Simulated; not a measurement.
The calculation's input:

```
crystal:
  periodic: [false, false, false]
  atoms:
    - {symbol: C, position_ang: [-2.199895, 0.809217, 0.786962]}
    - {symbol: O, position_ang: [-1.124007, -0.092050, 0.823958]}
    - {symbol: Sb, position_ang: [-0.367507, -0.698659, -0.908648]}
    - {symbol: C, position_ang: [0.933134, -2.081374, 0.093384]}
    - {symbol: Si, position_ang: [1.434109, 1.165406, -0.974716]}
    - {symbol: H, position_ang: [-2.562427, 0.942070, 1.810200]}
    - {symbol: H, position_ang: [-1.906431, 1.796814, 0.404014]}
    - {symbol: H, position_ang: [-3.037757, 0.444789, 0.176245]}
    - {symbol: H, position_ang: [1.256810, -1.623525, 1.027680]}
    - {symbol: H, position_ang: [1.799438, -2.302774, -0.531562]}
    - {symbol: H, position_ang: [0.389689, -3.002770, 0.299185]}
    - {symbol: H, position_ang: [2.229247, 1.159178, 0.283341]}
    - {symbol: H, position_ang: [0.788415, 2.497395, -1.132628]}
    - {symbol: H, position_ang: [2.354583, 0.957285, -2.128616]}
basis:
  gaussian: {orbitals: def2-TZVPP}
hamiltonian: {xc: pbe0, dispersion: d4}
output: {orbitals: {seedname: orbitals}}
```

Launched as:

```sh
dft run in.yaml --threads 4 --pin off --events-out ev --progress --plain --max-ram 11315MiB
```

Geometry: PBE0-D4/def2-TZVP; core potentials replace the inner electrons of Sb.

All numbers below come from RKS PBE0-D4/def2-TZVPP.

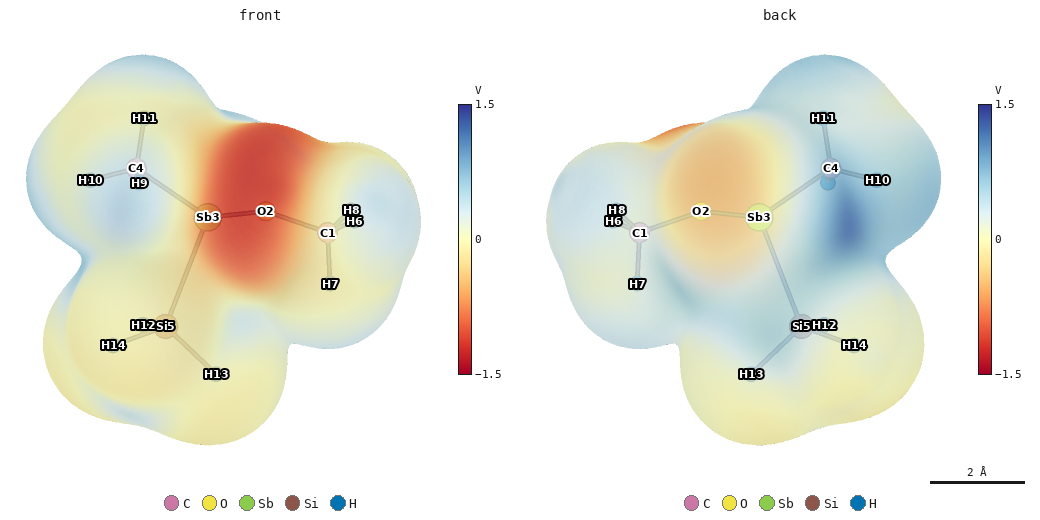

C₂H₉OSbSi. The electrostatic potential painted on the density surface at 0.001 e/bohr³, seen from the front and from behind; the colour scale runs from red (negative) to blue (positive).

Q: Where is the surface potential most negative and most positive?

A: The most negative region (about −1.2 V, or −28 kcal/mol for a unit charge) lies over O2, the most positive (about +1.1 V, or +25 kcal/mol for a unit charge) over Sb3. O2 is a likely acceptor of a hydrogen bond.

Cost: the PBE0-D4/def2-TZVPP single point behind this (14 atoms in its input) took 6 s on 4 threads of Intel Xeon Platinum 8259CL. The host was shared with other jobs. The program was a development build.
